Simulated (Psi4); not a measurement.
# BBr2Cl: molecular dynamics (part 1 of 2)

BBr2Cl, computed with BLYP/def2-TZVP, RKS (Psi4 1.11).

The geometry comes from this level: PBE0-D4/def2-TZVP.

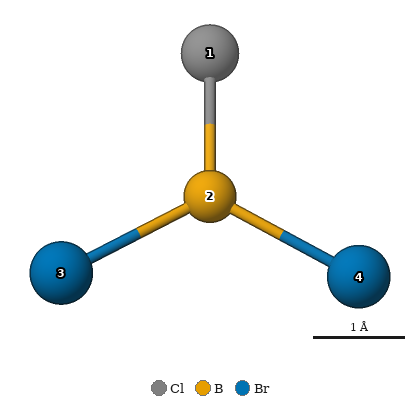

The starting structure (ball-and-stick view, seen at a tilt; atoms are numbered from 1 in the order of the input). Bond lengths as drawn: B–Br 1.90 Å and B–Cl 1.73 Å.

Input (run_ase.py)
```python
import numpy as np
from ase.calculators.psi4 import Psi4
from ase.io import read
from ase import units
from ase.md.velocitydistribution import MaxwellBoltzmannDistribution, Stationary
from ase.md.verlet import VelocityVerlet

atoms = read('bbr2cl.xyz')
calc = Psi4(atoms=atoms, method='blyp', basis='def2-TZVP', memory='1600MB', num_threads=1, charge=0, multiplicity=1, label='psi4-calc')
atoms.calc = calc

MaxwellBoltzmannDistribution(atoms, temperature_K=100.0, rng=np.random.default_rng(972))
Stationary(atoms)
dyn = VelocityVerlet(atoms, 0.5 * units.fs)
def show():
    ep, ek = atoms.get_potential_energy(), atoms.get_kinetic_energy()
    print(f'step {dyn.nsteps:3d}  Epot {ep:14.6f}  Ekin {ek:9.6f}  Etot {ep + ek:14.6f} eV  T {atoms.get_temperature():7.1f} K')
dyn.attach(show)
dyn.run(15)
```

File bbr2cl.xyz
```
4
BBr2Cl
Cl    -0.203300    -1.644940     0.633550
B     -0.004820    -0.039040     0.015030
Br     1.283490     1.123730     0.785650
Br    -1.075360     0.560270    -1.434250
```

Launched with:
```bash
python run_ase.py
```

Output
```
gradient() will perform analytic gradient computation.

   => Loading Basis Set <=

    Name: DEF2-TZVP
    Role: ORBITAL
    Keyword: BASIS

         ---------------------------------------------------------
                                   SCF
                              RKS Reference
                        1 Threads,   1525 MiB Core
         ---------------------------------------------------------

  ==> Geometry <==

    Molecular point group: c1
    Full point group: C1

    Geometry (in Angstrom), charge = 0, multiplicity = 1:

       Center              X                  Y                   Z               Mass
    ------------   -----------------  -----------------  -----------------  -----------------
         CL          -0.249012017714    -2.022917207094     0.750487647397    34.968852682000
         B           -0.042380246092    -0.416577513317     0.150236776231    11.009305360000
         BR           1.245855389800     0.761655534997     0.926481085565    78.918337600000
         BR          -1.129605581290     0.192816203051    -1.279981873540    78.918337600000

  Running in c1 symmetry.

  Rotational constants: A =      0.08085  B =      0.03942  C =      0.02650 [cm^-1]
  Rotational constants: A =   2423.92220  B =   1181.91416  C =    794.51082 [MHz]
  Nuclear repulsion =  520.272373976638846

  Charge       = 0
  Multiplicity = 1
  Electrons    = 92
  Nalpha       = 46
  Nbeta        = 46

  ==> Algorithm <==

  SCF Algorithm Type is DF.
  DIIS enabled.
  MOM disabled.
  Fractional occupation disabled.
  Guess Type is SAD.
  Energy threshold   = 1.00e-08
  Density threshold  = 1.00e-08
  Integral threshold = 1.00e-12

  ==> Primary Basis <==

  Basis Set: DEF2-TZVP
    Blend: DEF2-TZVP
    Number of shells: 56
    Number of basis functions: 164
    Number of Cartesian functions: 188
    Spherical Harmonics?: true
    Max angular momentum: 3

  ==> DFT Potential <==

   => LibXC <=

    Version 7.1.2

   => Composite Functional: BLYP <=

    BLYP GGA Exchange-Correlation Functional

    Deriv               =              1
    GGA                 =           TRUE
    Meta                =          FALSE

    Exchange Hybrid     =          FALSE
    MP2 Hybrid          =          FALSE

   => Exchange Functionals <=

    1.0000     XC_GGA_X_B88

   => Correlation Functionals <=

    1.0000     XC_GGA_C_LYP

   => LibXC Density Thresholds  <==

    XC_GGA_C_LYP:  1.00E-14
    XC_GGA_X_B88:  1.00E-15

   => Molecular Quadrature <=

    Radial Scheme          =       TREUTLER
    Pruning Scheme         =           NONE
    Nuclear Scheme         =       TREUTLER

    Blocking Scheme        =         OCTREE
    BS radius alpha        =              1
    Pruning alpha          =              1
    Radial Points          =             75
    Spherical Points       =            302
    Total Points           =          85072
    Total Blocks           =            721
    Max Points             =            256
    Max Functions          =            147
    Weights Tolerance      =       1.00E-15

   => Loading Basis Set <=

    Name: (DEF2-TZVP AUX)
    Role: JKFIT
    Keyword: DF_BASIS_SCF

  ==> Integral Setup <==

  DFHelper Memory: AOs need 0.151 GiB; user supplied 0.832 GiB.
  SCF_SUBTYPE=INCORE selected. In-core MEM_DF algorithm will be used.
  Using in-core AOs.

  ==> MemDFJK: Density-Fitted J/K Matrices <==

    J tasked:                   Yes
    K tasked:                    No
    wK tasked:                   No
    Memory [MiB]:               852
    Algorithm:                 Core
    Schwarz Cutoff:           1E-12
    Mask sparsity (%):       5.0416
    Fitting Condition:        1E-10

   => Auxiliary Basis Set <=

  Basis Set: (DEF2-TZVP AUX)
    Blend: DEF2-UNIVERSAL-JKFIT
    Number of shells: 183
    Number of basis functions: 735
    Number of Cartesian functions: 986
    Spherical Harmonics?: true
    Max angular momentum: 5

  Cached 100.0% of DFT collocation blocks in 0.285 [GiB].

  Minimum eigenvalue in the overlap matrix is 1.1323114640E-03.
  Reciprocal condition number of the overlap matrix is 2.1268963688E-04.
    Using symmetric orthogonalization.

  ==> Pre-Iterations <==

  SCF Guess: Superposition of Atomic Densities via on-the-fly atomic UHF (no occupation information).

   -------------------------
    Irrep   Nso     Nmo
   -------------------------
     A        164     164
   -------------------------
    Total     164     164
   -------------------------

  ==> Iterations <==

                           Total Energy        Delta E     RMS |[F,P]|

   @DF-RKS iter SAD: -5630.80211950726152   -5.63080e+03   0.00000e+00
   @DF-RKS iter   1: -5632.74294581550021   -1.94083e+00   1.39960e-02 ADIIS/DIIS
   @DF-RKS iter   2: -5632.39389374247457    3.49052e-01   1.57773e-02 ADIIS/DIIS
   @DF-RKS iter   3: -5633.48862699518031   -1.09473e+00   1.62685e-03 ADIIS/DIIS
   @DF-RKS iter   4: -5633.51218745335245   -2.35605e-02   1.01238e-03 ADIIS/DIIS
   @DF-RKS iter   5: -5633.52581444548923   -1.36270e-02   3.17112e-04 ADIIS/DIIS
   @DF-RKS iter   6: -5633.52729001067746   -1.47557e-03   9.09257e-05 DIIS
   @DF-RKS iter   7: -5633.52741658293235   -1.26572e-04   6.27658e-06 DIIS
   @DF-RKS iter   8: -5633.52741711129329   -5.28361e-07   1.69174e-06 DIIS
   @DF-RKS iter   9: -5633.52741715065076   -3.93575e-08   6.40501e-07 DIIS
   @DF-RKS iter  10: -5633.52741715727370   -6.62294e-09   1.05287e-07 DIIS
   @DF-RKS iter  11: -5633.52741715743832   -1.64619e-10   2.27266e-08 DIIS
   @DF-RKS iter  12: -5633.52741715743741    9.09495e-13   1.09693e-08 DIIS
   @DF-RKS iter  13: -5633.52741715743650    9.09495e-13   1.64634e-09 DIIS
  Energy and wave function converged.

  ==> Post-Iterations <==

   Electrons on quadrature grid:
      Ntotal   =   91.9999995450 ; deviation = -4.550e-07

    Orbital Energies [Eh]
    ---------------------

    Doubly Occupied:

       1A   -481.159081     2A   -481.158696     3A   -100.744808
       4A    -61.853806     5A    -61.853326     6A    -55.778435
       7A    -55.778006     8A    -55.776412     9A    -55.775911
      10A    -55.775464    11A    -55.774993    12A     -9.195126
      13A     -8.417977    14A     -8.417392    15A     -7.023210
      16A     -7.018413    17A     -7.015947    18A     -6.661834
      19A     -6.297096    20A     -6.296589    21A     -6.290929
      22A     -6.290260    23A     -6.288168    24A     -6.287583
      25A     -2.504631    26A     -2.504033    27A     -2.503170
      28A     -2.502581    29A     -2.501208    30A     -2.500675
      31A     -2.496546    32A     -2.496366    33A     -2.495885
      34A     -2.495725    35A     -0.795570    36A     -0.739275
      37A     -0.721584    38A     -0.465170    39A     -0.392871
      40A     -0.383873    41A     -0.349196    42A     -0.296416
      43A     -0.292001    44A     -0.283543    45A     -0.276759
      46A     -0.255126

    Virtual:

      47A     -0.096617    48A     -0.019113    49A      0.024715
      50A      0.035029    51A      0.054123    52A      0.089972
      53A      0.098306    54A      0.110708    55A      0.173933
      56A      0.185423    57A      0.193292    58A      0.205980
      59A      0.209088    60A      0.227031    61A      0.229493
      62A      0.230161    63A      0.239083    64A      0.262369
      65A      0.269551    66A      0.299534    67A      0.318098
      68A      0.324194    69A      0.330744    70A      0.364246
      71A      0.372940    72A      0.469019    73A      0.469540
      74A      0.497778    75A      0.498799    76A      0.528005
      77A      0.531528    78A      0.544309    79A      0.600590
      80A      0.683862    81A      0.720955    82A      0.725086
      83A      0.785078    84A      0.861213    85A      0.874814
      86A      0.902238    87A      0.932400    88A      0.957722
      89A      1.074452    90A      1.090421    91A      1.166685
      92A      1.201323    93A      1.236245    94A      1.244957
      95A      1.251212    96A      1.272402    97A      1.278744
      98A      1.279884    99A      1.289897   100A      1.308655
     101A      1.423325   102A      1.432506   103A      1.433587
     104A      1.436626   105A      1.442461   106A      1.451576
     107A      1.491448   108A      1.516634   109A      1.520757
     110A      1.547879   111A      1.554395   112A      1.557717
     113A      1.574484   114A      1.607332   115A      1.611115
     116A      1.631355   117A      1.646351   118A      1.649906
     119A      1.673445   120A      1.699679   121A      1.753695
     122A      1.756501   123A      1.792328   124A      1.855412
     125A      1.859055   126A      1.894653   127A      1.946328
     128A      1.972150   129A      1.974624   130A      1.990391
     131A      2.061688   132A      2.101293   133A      2.122757
     134A      2.129553   135A      2.147027   136A      2.287627
     137A      2.346786   138A      2.387630   139A      2.447182
     140A      2.485651   141A      2.530714   142A      2.585379
     143A      2.692505   144A      2.733345   145A      2.838390
     146A      3.059197   147A      3.147574   148A      3.854806
     149A      3.870858   150A      3.875012   151A      3.892175
     152A      3.976203   153A      3.984983   154A      3.987445
     155A      4.139562   156A      4.141271   157A      4.185842
     158A      7.337356   159A      7.369602   160A     10.522516
     161A     10.602982   162A     11.029387   163A     13.771550
     164A     24.944588

    Final Occupation by Irrep:
              A
    DOCC [    46 ]
    NA   [    46 ]
    NB   [    46 ]

  @DF-RKS Final Energy: -5633.52741715743650

   => Energetics <=

    Nuclear Repulsion Energy =            520.2723739766388462
    One-Electron Energy =               -8869.9645710298118502
    Two-Electron Energy =                2931.1483042387694695
    DFT Exchange-Correlation Energy =    -214.9835243430330820
    Empirical Dispersion Energy =           0.0000000000000000
    VV10 Nonlocal Energy =                  0.0000000000000000
    Total Energy =                      -5633.5274171574365027

Computation Completed

Properties will be evaluated at   0.000000,   0.000000,   0.000000 [a0]

Properties computed using the SCF density matrix

 Multipole Moments:

 ------------------------------------------------------------------------------------
     Multipole            Electronic (a.u.)      Nuclear  (a.u.)        Total (a.u.)
 ------------------------------------------------------------------------------------

 L = 1.  Multiply by 2.5417464519 to convert [e a0] to [Debye]
 Dipole X            :          0.6986687           -0.7112215           -0.0125528
 Dipole Y            :          5.7611612           -5.7938422           -0.0326810
 Dipole Z            :         -2.1472093            2.1485171            0.0013078
 Magnitude           :                                                    0.0350333
```

The Psi4 run behind this (4 atoms in its input) took 3.5 min (wall time) on one thread of Intel Xeon Platinum 8259CL (Skylake/Cascade Lake). The host was shared with other jobs.
